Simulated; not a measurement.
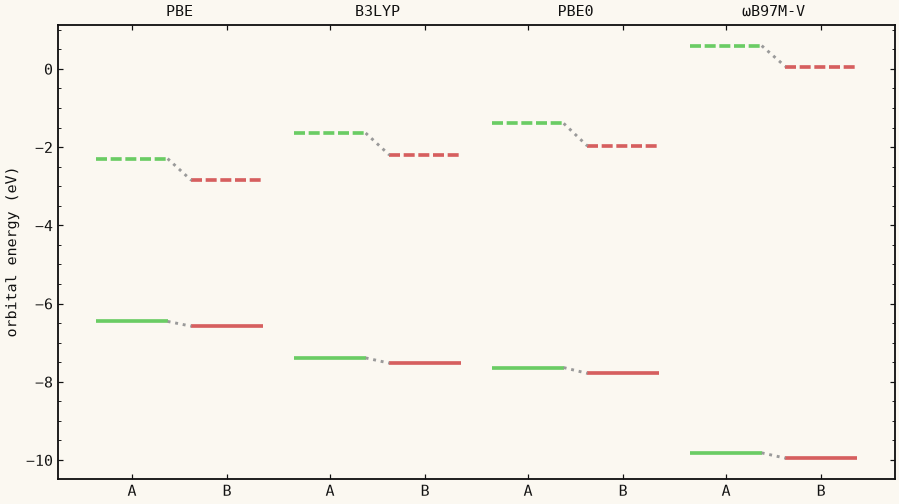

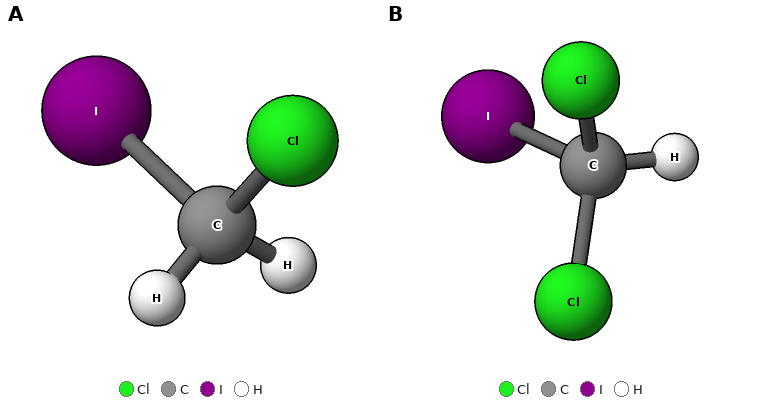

One change: A, CH₂ClI (SMILES ClCI), becomes B, CHCl₂I (SMILES ClC(Cl)I). H on C is replaced by Cl. HOMO (solid) and LUMO (dashed) computed in def2-TZVPP at PBE0-D4/def2-TZVP geometries, both minima by their frequencies, gas phase. Empty levels above zero depend strongly on the basis.

> What does the change do to HOMO and LUMO?

PBE: the HOMO falls by 0.12 eV, the LUMO falls by 0.56 eV, and the separation goes from 4.16 to 3.73 eV. B3LYP: the HOMO falls by 0.13 eV, the LUMO falls by 0.56 eV, and the separation goes from 5.75 to 5.32 eV. PBE0: the HOMO falls by 0.15 eV, the LUMO falls by 0.58 eV, and the separation goes from 6.24 to 5.81 eV. ωB97M-V: the HOMO falls by 0.14 eV, the LUMO falls by 0.53 eV, and the separation goes from 10.41 to 10.01 eV.

> Do the functionals agree on the effect?

They agree on the direction for both levels; the HOMO shift lies between −0.15 and −0.12 eV and the LUMO shift between −0.58 and −0.53 eV, while the separations themselves differ by up to 6.3 eV between functionals.

Caveats: core potentials past krypton; spin-orbit coupling is left out, and with I it can shift these values.
